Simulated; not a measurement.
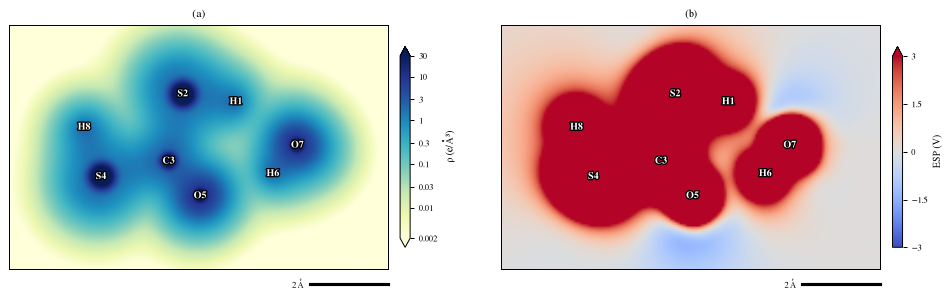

*CH2OS2···H2O. (a) electron density; (b) electrostatic potential on the plane of atoms S2, C3 and S4.*

The reactant side of a reaction path; geometry: PBE0-D4/def2-TZVP.

Level of theory: RKS PBE0-D4/def2-TZVPP.

```csv
atom,x (Å),y (Å),z (Å)
H,0.4779,-1.1321,-0.6328
S,1.2237,-0.7466,0.4410
C,0.1434,0.5827,0.8556
S,0.6316,1.5341,2.2658
O,-0.8654,0.8726,0.2649
H,-1.3082,-0.2720,-1.2360
O,-1.0650,-1.0205,-1.8039
H,1.7519,0.8442,2.5365
H,-0.9898,-0.6624,-2.6912
```

**What do the fields say about this system?**

The plane passes through H, S, C and O nuclei.
O5···H6 (1.94 Å): the density falls to about 0.18 e/Å³ on the way: a closed-shell contact with the geometry of a hydrogen bond.
C–O (1.20 Å): ρ is about 3.4 e/Å³ halfway.
C–S (1.76 Å): the density is about 1.4 e/Å³ at the midpoint.
O–H (0.97 Å): the density is about 3.8 e/Å³ at the midpoint.
S–H (1.34 Å): ρ is about 1.5 e/Å³ halfway.
Outside the dense part of the complex the potential is most negative (−1.3 V) near O5.

Timing: the PBE0-D4/def2-TZVPP run behind this (9 atoms in its input) took 2.8 s of wall time on 4 threads of Arm Neoverse V1. Launch command: `dft run in.yaml --threads 4 --pin off --events-out ev --progress --plain --max-ram 9574MiB`. The host was shared with other jobs. The program was a development build.
